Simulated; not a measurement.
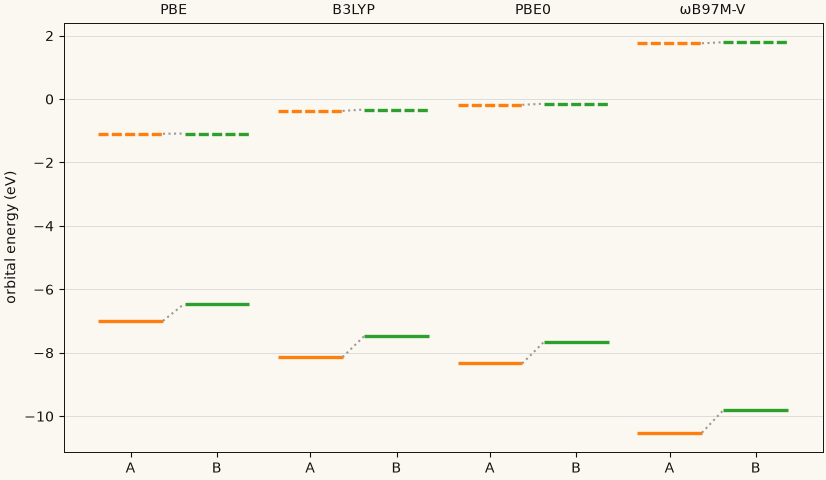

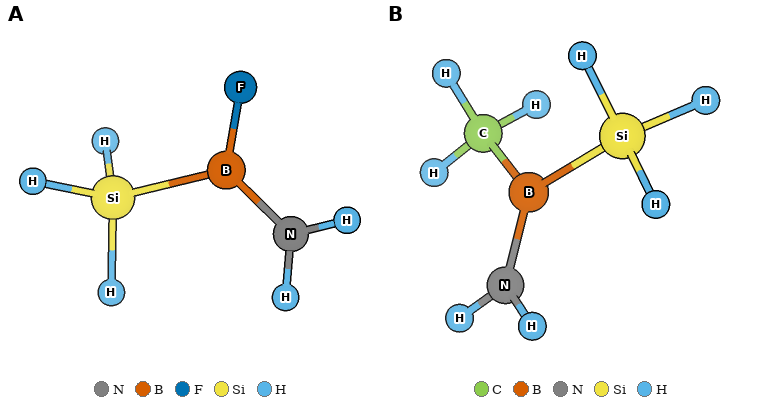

One change: A, BSiNH₅F (SMILES NB(F)[SiH3]), becomes B, CH₈BNSi (SMILES CB(N)[SiH3]). F on B is replaced by CH₃. HOMO (solid) and LUMO (dashed) computed in def2-TZVPP at PBE0-D4/def2-TZVP geometries, both minima by their frequencies, gas phase. Empty levels above zero depend strongly on the basis.

> What does the change do to HOMO and LUMO?

PBE: the HOMO rises by 0.54 eV, the LUMO hardly moves, and the separation goes from 5.90 to 5.36 eV. B3LYP: the HOMO rises by 0.66 eV, the LUMO rises by 0.04 eV, and the separation goes from 7.76 to 7.15 eV. PBE0: the HOMO rises by 0.68 eV, the LUMO rises by 0.03 eV, and the separation goes from 8.16 to 7.51 eV. ωB97M-V: the HOMO rises by 0.72 eV, the LUMO rises by 0.03 eV, and the separation goes from 12.28 to 11.60 eV.

> Do the functionals agree on the effect?

They agree on the direction for both levels; the HOMO shift lies between 0.54 and 0.72 eV and the LUMO shift between 0.01 and 0.04 eV, while the separations themselves differ by up to 6.4 eV between functionals.
